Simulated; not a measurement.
```xyz
10
charge 0, multiplicity 1
B    -0.6293    2.0751   -0.9996
B    -0.2202    0.5881   -0.5857
C     0.1355   -0.7273   -0.2652
C     0.4609   -1.3268    1.0628
H    -0.8540    2.3568   -2.1414
H    -0.7223    2.9461   -0.1834
H     0.1803   -1.4125   -1.1154
H    -0.2219   -2.1510    1.2940
H     0.3998   -0.5999    1.8731
H     1.4714   -1.7486    1.0607
```

Describe the molecule in this file.

The molecule is C₂H₆B₂. This geometry has Cs symmetry. Coordination: 1 B trigonal planar; 1 B linear; 1 C trigonal planar; 1 C tetrahedral.

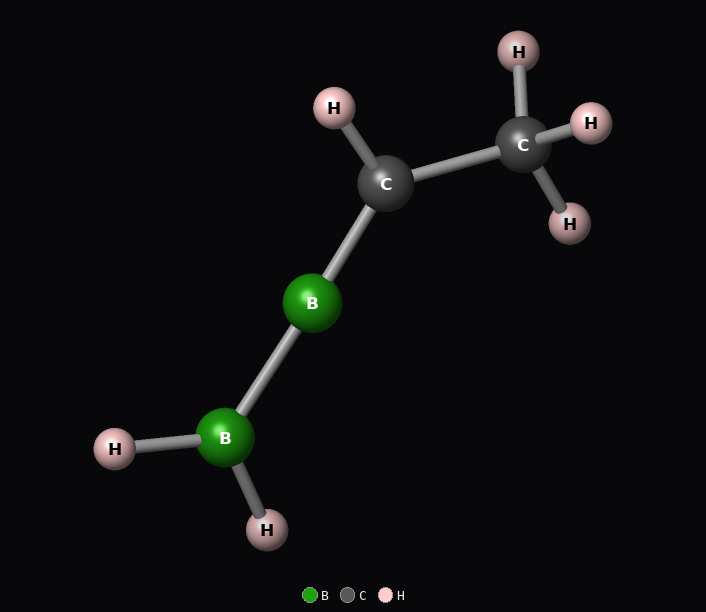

Figure made from data computed with an electronic-structure code.

The B3LYP-D4/def2-TZVPP run behind this (10 atoms in its input) needed 2.6 s of wall time on 2 threads of Arm Neoverse V2. The host was shared, so the time is rough. The program was a development build.
